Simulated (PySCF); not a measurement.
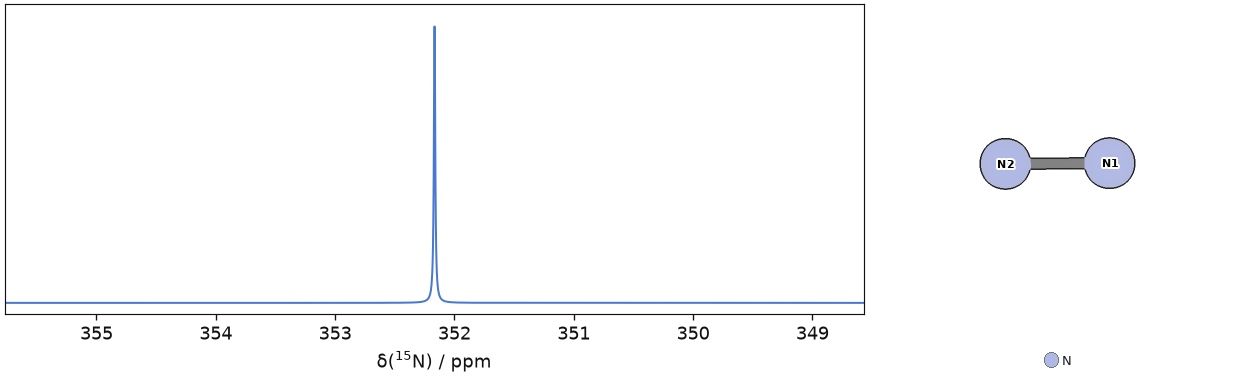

Spectrum and numbered structure of N₂. GIAO shifts, WP04/pcSseg-1 (IEF-PCM chloroform) with PySCF, at a PBE0-D3(BJ)/def2-SVP geometry (no frequency check), against NH₃ for ¹⁵N computed at the same level (¹⁵N: a single molecule, while the usual scales start at liquid NH₃ or nitromethane; multiply bonded nitrogen can come out tens of ppm too deshielded). fully decoupled, line heights follow the number of nuclei, widths are arbitrary (no quadrupolar broadening); values of one conformer, averaged over methyl-type rotors and exact or near symmetry.

Q: Where does the ¹⁵N line lie?

A: At 352.2 ppm (N1 and N2).

Time and hardware: the WP04/pcSseg-1 NMR shielding run behind this (2 atoms in its input) took 0.6 s of wall time on one thread of Intel Xeon at 2.7 GHz, with a peak memory of 0.26 GiB. The host was shared with other jobs.
